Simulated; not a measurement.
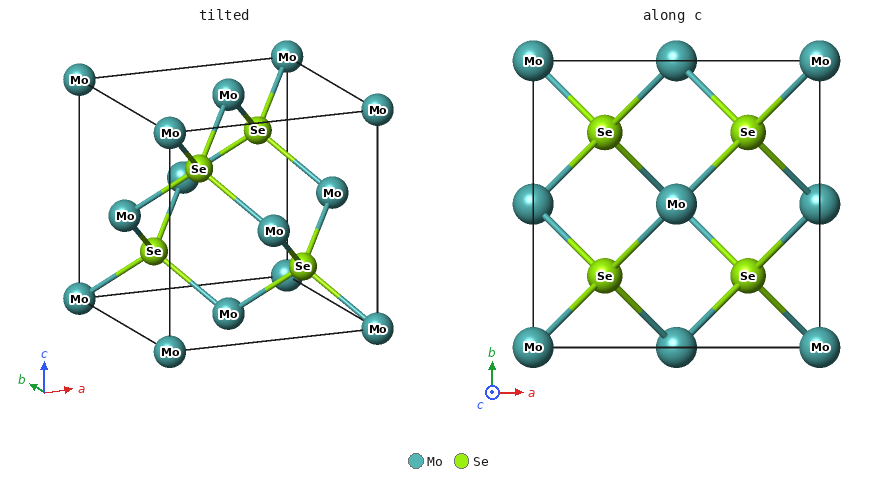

Structure drawing (ball-and-stick), viewed slightly off an axis and along the c axis. One conventional unit cell is framed, with atoms on its boundary repeated.

MoSe, zinc blende (sphalerite type), space group F-43m (No. 216), a = 5.681 Å, b = 5.681 Å, c = 5.681 Å, α = 90.00°, β = 90.00°, γ = 90.00°. The initial geometry was a structure type filled with these elements by a generator (whether the compound takes this form wasn't checked). Earlier steps of the study, as a rule a relaxation of our own, may have changed the cell and positions, so they can lie some per cent off the listed ones. A calculation with the program used it as input.

This one geometry was computed with an electronic-structure code (DFT, plane waves, PAW) at five levels of theory: r2SCAN, PBE, PBE with spin-orbit coupling, PBEsol and LDA.

Q: Which level gives the highest pressure at this volume, and what does that say about its equilibrium volume?

A: Highest: PBE with spin-orbit coupling (-0.1 GPa), which points to the largest equilibrium volume. Lowest, with the smallest volume: LDA (-8.1 GPa). Levels within 0.5 GPa of each other can't be told apart.

Q: How does the band gap change with the level of theory?

A: All levels give a metal.

Q: Collect the results in a table.

A:
| level | cutoff (eV) | k-mesh of the run's cell | gap (eV) | pressure (GPa) |
| --- | --- | --- | --- | --- |
| r2SCAN | 500 | 10×10×10 | metal | -1.0 |
| PBE | 420 | 10×10×10 | metal | -1.8 |
| PBE with spin-orbit coupling | 420 | 10×10×10 | metal | -0.1 |
| PBEsol | 420 | 10×10×10 | metal | -4.3 |
| LDA | 420 | 10×10×10 | metal | -8.1 |

Gaps are taken on the k-mesh, the band path or extra points of each run.

Wall time of the runs with 2 atoms in the input: PBE single point, 1.8 s; PBEsol single point, 5 s; LDA single point, 8.3 s; r2SCAN single point, 22 s; PBE single point with spin-orbit coupling, 63 s. They ran on 2 threads of Arm Neoverse V2. Launch command: `dft run input.yaml --threads 2 --pin off --max-ram 2662MiB --backend cpu --events-out ev --progress --plain --runs-dir out`. Each time covers all that its run computed. The hosts were shared, so the times are rough. The program was a development build.
